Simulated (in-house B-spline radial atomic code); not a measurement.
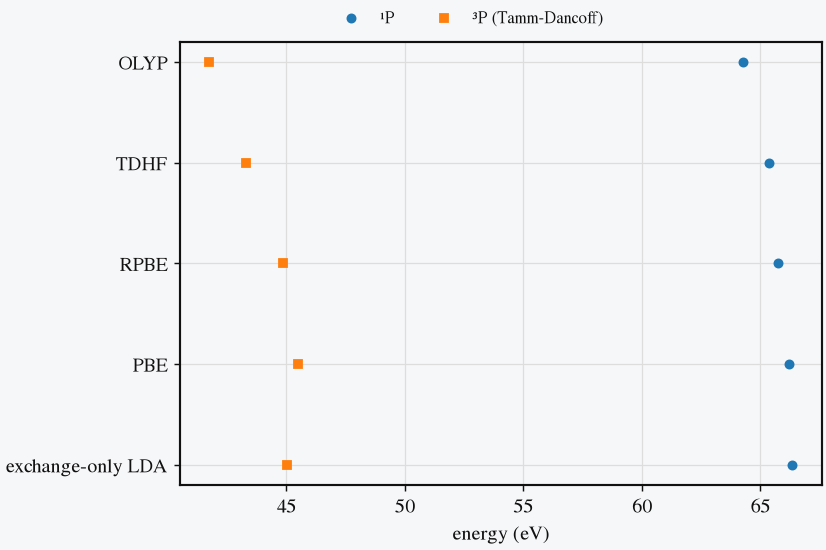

Kr²⁴⁺ (Z = 36), configuration [Ne] 3s2. All runs are linear response, non-relativistic, without spin-orbit coupling, computed with an in-house B-spline radial code. The plot shows the lowest ¹P (full response) and ³P (Tamm-Dancoff) excitations, 3s→3p, by OLYP, PBE, RPBE, TDHF and exchange-only LDA.

### How far do the methods spread?

The ¹P energy runs from 64.2 eV (OLYP) to 66.3 eV (exchange-only LDA), the ³P energy from 41.8 eV (OLYP) to 45.5 eV (PBE). The gap between the two (full singlet less Tamm-Dancoff triplet) is smallest for PBE (20.7 eV) and largest for OLYP (22.5 eV).

Timing: 5 timed runs behind this took 0.2 to 0.3 s of wall time each (median 0.3 s), on one thread of Arm Neoverse N1. The hosts were shared with other jobs.
